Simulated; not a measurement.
# Run report: C₂₀H₄CoF₈N₄ (charge −1), single-point calculation

The run: single-point calculation of C₂₀H₄CoF₈N₄ (Co octafluoroporphyrin), charge −1. Method and program: RKS M06-2X/STO-3G.

The geometry comes from this level: PBE-D4/def2-SVP.

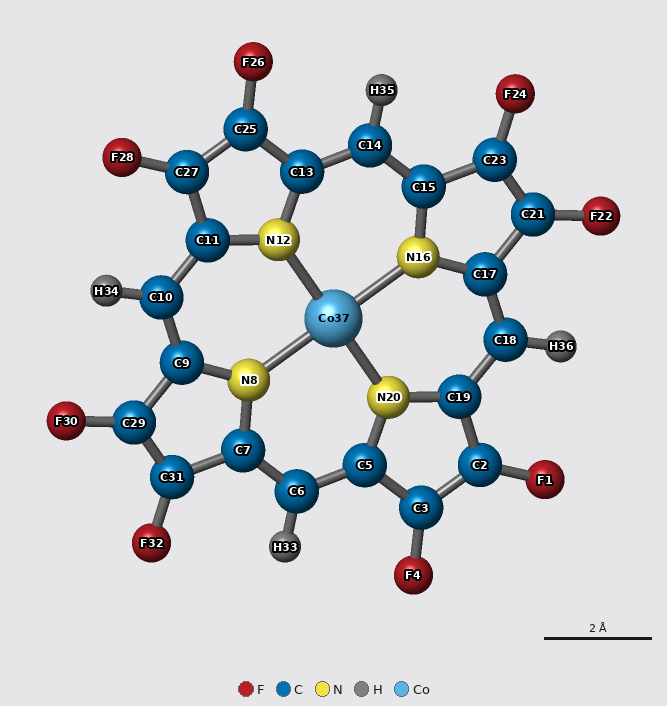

*The structure (ball-and-stick view, seen at a tilt; atoms are numbered from 1 in the order of the input). Sticks mark near contacts.*

Input file
```yaml
crystal:
  periodic: [false, false, false]
  atoms:
    - {symbol: F, position_ang: [-2.538193, 4.821056, 0.008429]}
    - {symbol: C, position_ang: [-1.505487, 3.981438, 0.005663]}
    - {symbol: C, position_ang: [-0.164961, 4.252731, -0.000971]}
    - {symbol: F, position_ang: [0.460099, 5.427770, -0.005640]}
    - {symbol: C, position_ang: [0.515795, 2.977644, -0.001621]}
    - {symbol: C, position_ang: [1.897069, 2.863410, -0.005214]}
    - {symbol: C, position_ang: [2.539460, 1.635291, -0.002223]}
    - {symbol: N, position_ang: [1.931627, 0.391748, 0.002556]}
    - {symbol: C, position_ang: [2.975327, -0.517443, 0.004522]}
    - {symbol: C, position_ang: [2.861265, -1.898786, 0.006223]}
    - {symbol: C, position_ang: [1.633041, -2.541065, 0.005190]}
    - {symbol: N, position_ang: [0.389554, -1.933031, 0.004046]}
    - {symbol: C, position_ang: [-0.519767, -2.976581, 0.001720]}
    - {symbol: C, position_ang: [-1.901056, -2.862416, 0.000835]}
    - {symbol: C, position_ang: [-2.543506, -1.634332, 0.002691]}
    - {symbol: N, position_ang: [-1.935558, -0.390825, 0.005332]}
    - {symbol: C, position_ang: [-2.979263, 0.518402, 0.007236]}
    - {symbol: C, position_ang: [-2.865214, 1.899714, 0.009646]}
    - {symbol: C, position_ang: [-1.636977, 2.542017, 0.007631]}
    - {symbol: N, position_ang: [-0.393461, 1.934043, 0.003840]}
    - {symbol: C, position_ang: [-4.254207, -0.162553, 0.005600]}
    - {symbol: F, position_ang: [-5.429247, 0.462483, 0.006409]}
    - {symbol: C, position_ang: [-3.982933, -1.503084, 0.002587]}
    - {symbol: F, position_ang: [-4.822410, -2.535904, -0.000462]}
    - {symbol: C, position_ang: [0.160870, -4.251706, 0.001217]}
    - {symbol: F, position_ang: [-0.464294, -5.426703, -0.001086]}
    - {symbol: C, position_ang: [1.501428, -3.980479, 0.003764]}
    - {symbol: F, position_ang: [2.534131, -4.820092, 0.004084]}
    - {symbol: C, position_ang: [4.250244, 0.163605, 0.002133]}
    - {symbol: F, position_ang: [5.425380, -0.461250, 0.003404]}
    - {symbol: C, position_ang: [3.978876, 1.504113, -0.002623]}
    - {symbol: F, position_ang: [4.818263, 2.536993, -0.006576]}
    - {symbol: H, position_ang: [2.503602, 3.777766, -0.009841]}
    - {symbol: H, position_ang: [3.775677, -2.505269, 0.006581]}
    - {symbol: H, position_ang: [-2.507543, -3.776827, -0.001465]}
    - {symbol: H, position_ang: [-3.779639, 2.506257, 0.011242]}
    - {symbol: Co, position_ang: [-0.001893, 0.000466, 0.004243]}
basis:
  gaussian: {orbitals: STO-3G}
total_charge: -1
hamiltonian: {xc: {name: M06-2X}}
scf: {omitted_lower_state_checks: [starts]}
output: {forces: true}
```

Hardware: 2 CPU threads, shared host.

Run as:
```bash
dft run in.yaml --threads 2 --pin off --events-out ev --progress --plain --max-ram 22528MiB --backend cuda --devices 0, --max-vram 18GiB
```

What the program printed
```
Error: YAML parse error: error: line 44 column 19: hamiltonian.xc: no functional is named "M06-2X"; the names, which are not case-sensitive, are SVWN5, SPW92, PBE, PBE0, PBEsol, revPBE, revPBE0, RPBE, rPW86-PBE, HSE06, wPBEh, LC-wPBE, HISS, HF, BLYP, B3LYP, B3LYP5, BHLYP, CAM-B3LYP, r2SCAN, r2SCANh, r2SCAN0, r2SCAN50, B97, wB97, wB97X, wB97X-V, B97M-V, wB97M-V, B2PLYP, B2GP-PLYP, PBE0-DH, PBE-QIDH
  --> <input>:44:19
   |
42 |   gaussian: {orbitals: STO-3G}
43 | total_charge: -1
44 | hamiltonian: {xc: {name: M06-2X}}
   |                   ^ hamiltonian.xc: no functional is named "M06-2X"; the names, which are not case-sensitive, are SVWN5, SPW92, PBE, PBE0, PBEsol, revPBE, revPBE0, RPBE, rPW86-PBE, HSE06, wPBEh, LC-wPBE, HISS, HF, BLYP, B3LYP, B3LYP5, BHLYP, CAM-B3LYP, r2SCAN, r2SCANh, r2SCAN0, r2SCAN50, B97, wB97, wB97X, wB97X-V, B97M-V, wB97M-V, B2PLYP, B2GP-PLYP, PBE0-DH, PBE-QIDH
45 | scf: {omitted_lower_state_checks: [starts]}
46 | output: {forces: true}
   |
```

Outcome

```csv
quantity,value
outcome,refused by the program
```

A setting was made wrong on purpose: method. The program refused the input: “YAML parse error: error: line 44 column 19: hamiltonian.xc: no functional is named "M06-2X" …”

The run behind this (37 atoms in its input) lasted 0.05 s of wall time on one NVIDIA H100 GPU, with 2 threads of AMD EPYC 7R13. The machine and GPU were shared, and the program was a development build.
